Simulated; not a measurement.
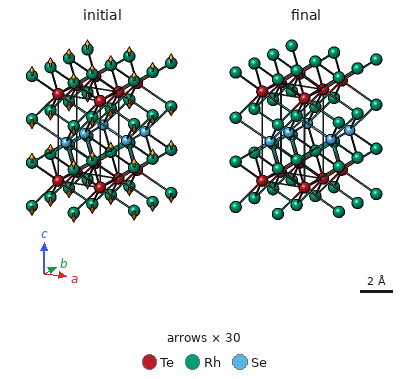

The structure of solid TeRh2Se (a generated structure, set up in P-6m2) before (left) and after (right) a relaxation, at one scale. The orange arrows give the displacements (the part carried along by the change of the cell is left out), magnified 30 times.

Style: ball-and-stick. Shown: the cell of the calculation, repeated 1 × 2 × 1 with one cell outlined, slightly off an axis.

Computed with DFT PBE, scalar-relativistic, plane waves, PAW. (plane-wave cutoff 420 eV; k-point mesh 12 × 12 × 8; occupations gaussian; smearing width 0.1 eV; no spin polarisation; cell and atoms relaxed; force threshold 0.005 eV/Å; at most 80 steps)

> Summarise the run.

After 4 accepted moves (5 points after the start) the energy has fallen by 24.8 meV per atom. Largest force component: 0.5 eV/Å at the start, 0.0016 eV/Å at the end. The pressure goes from 7.65 to −0.01 GPa. At 1 point the geometry stayed and the basis and grid were re-selected for the new cell (energy shift of 0.3 meV per atom at most each time). The largest moves relative to the cell, 0.022 Å, are those of Rh atoms. Te and Se stay in place. Cell: a = b 3.884 → 3.923 Å (+1.0 %), c 5.510 → 5.670 Å (+2.9 %). Volume +5.0 %. Some distances before and after: Rh–Rh 2.755 → 2.879 Å, Rh–Te 2.632 → 2.683 Å, Rh–Rh 2.755 → 2.792 Å, Rh–Se 2.632 → 2.660 Å. The space group stays P-6m2 (No. 187).

Time and hardware: the PBE cell relaxation behind this (4 atoms in its input) took 3.2 min of wall time on one thread of AMD EPYC 7R43 (Zen 3), with a peak memory of 0.54 GiB. The command was `dft run input.yaml --threads 1 --pin off --max-ram 3072MiB --backend cpu --events-out ev --progress --plain --runs-dir out`. The host was shared, and the program was a development build.
